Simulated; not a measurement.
# SnNH$_{4}$Cl: single-point calculation

System: SnNH$_{4}$Cl.
Method: B3LYP/def2-TZVP, RKS, core potentials def2-TZVP.

The geometry was optimised with B3LYP/def2-SVP.

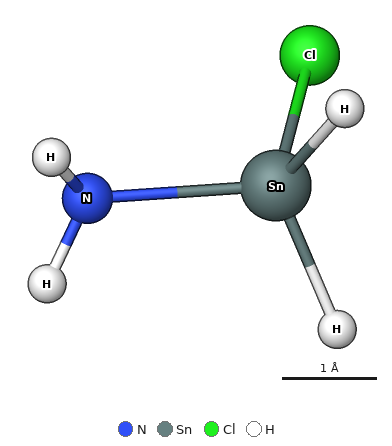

Fig. 1: The structure (ball-and-stick view, seen at a tilt). Sticks mark near contacts.

### Key numbers

- outcome: converged
- total energy: −731.824253 hartree
- basis functions: 142
- SCF solution under orbital rotations: stable
- hardware: 1 thread of Arm Neoverse V1, 112 GiB of memory available, shared host
- wall time: 5.7 s
- peak memory: 0.27 GiB

### Input
```yaml
crystal:
  periodic: [false, false, false]
  atoms:
    - {symbol: "N", position_ang: [-0.982461, -0.003544, -0.847699]}
    - {symbol: Sn, position_ang: [0.570095, 0.036559, 0.457114]}
    - {symbol: Cl, position_ang: [0.866746, -2.178169, 1.279755]}
    - {symbol: H, position_ang: [-1.828560, 0.491545, -0.577602]}
    - {symbol: H, position_ang: [-0.770113, 0.167916, -1.827217]}
    - {symbol: H, position_ang: [0.177670, 0.990587, 1.826693]}
    - {symbol: H, position_ang: [2.027823, 0.427206, -0.356744]}
basis:
  gaussian: {orbitals: def2-TZVP}
hamiltonian: {xc: {name: B3LYP}}
```

Run as:
```bash
dft run in.yaml --threads 1 --pin off --max-ram 3480MiB --events-out events.jsonl --progress --plain --runs-dir runs
```

### Output
```
Functional definition: B3LYP
  name "B3LYP"
  parameter a0 = 0.2
  parameter ax = 0.72
  parameter ac = 0.81
  exchange = (1 - a0 - ax)*slater_x + ax*b88_x + a0*exact_x
  correlation = (1 - ac)*vwn_rpa_c + ac*lyp_c
1026 factors; their error is unknown
mean field evaluation 1: about -19905.2714 eV, gradient 6.7e1 eV
mean field evaluation 2: about -19867.7725 eV, gradient 1.3e2 eV
mean field evaluation 4: about -19913.6949 eV, gradient 9.3e0 eV
mean field evaluation 8: about -19913.8664 eV, gradient 1.2e-1 eV
mean field evaluation 16: about -19913.9521 eV, gradient 1.5e-4 eV
mean field -19913.95214696 eV, -731.8242432393 hartree, gradient 4.0e-5 eV, S^2 0.000000; 0 other end points of the search recorded, 0 dependent functions left out
reference -19913.95241623 eV, -731.8242531347 hartree; 25, 25 occupied and 117, 117 virtual orbitals, 1026 factors
Total energy: -19913.95241623 eV, -731.8242531347 hartree
```
